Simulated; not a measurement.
# Glassy 81B₂O₃-19MgO (mol %): density of states

Glassy 81B₂O₃-19MgO (mol %). The cell has 137 atoms. It was melted and quenched with a classical force field, then relaxed with the functional used here. Calculated with the PBE functional (a plane-wave cutoff of 420 eV and the Γ point alone). The curves show what each element contributes.

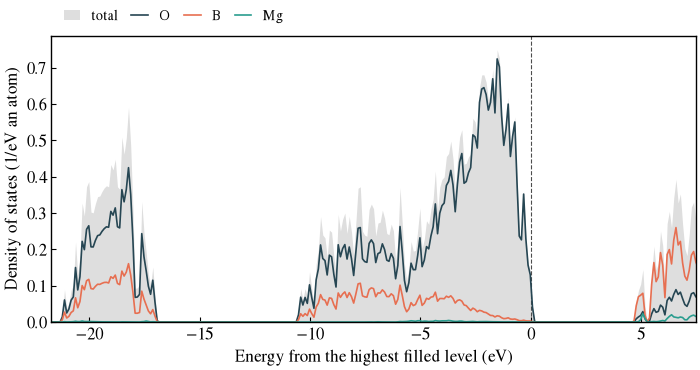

The gap between the highest filled and the lowest empty level is 4.8 eV. Only the Γ point was run; other k-points may narrow this a little. The uppermost 1.5 eV of filled states are almost all O p. In the first eV above the gap, B p has the largest share (about 70 %). PBE as a rule gives too small a gap. This cell is one sample of the disorder; single levels at the edges of the gap, and with them its width, differ from sample to sample.

Cost of the run (SCF and DOS, PBE, Mg6B50O81, 137 atoms, k-mesh 1×1×1, cutoff 420 eV): 37 s of wall time on 4 threads of Arm Neoverse V1, shared host.
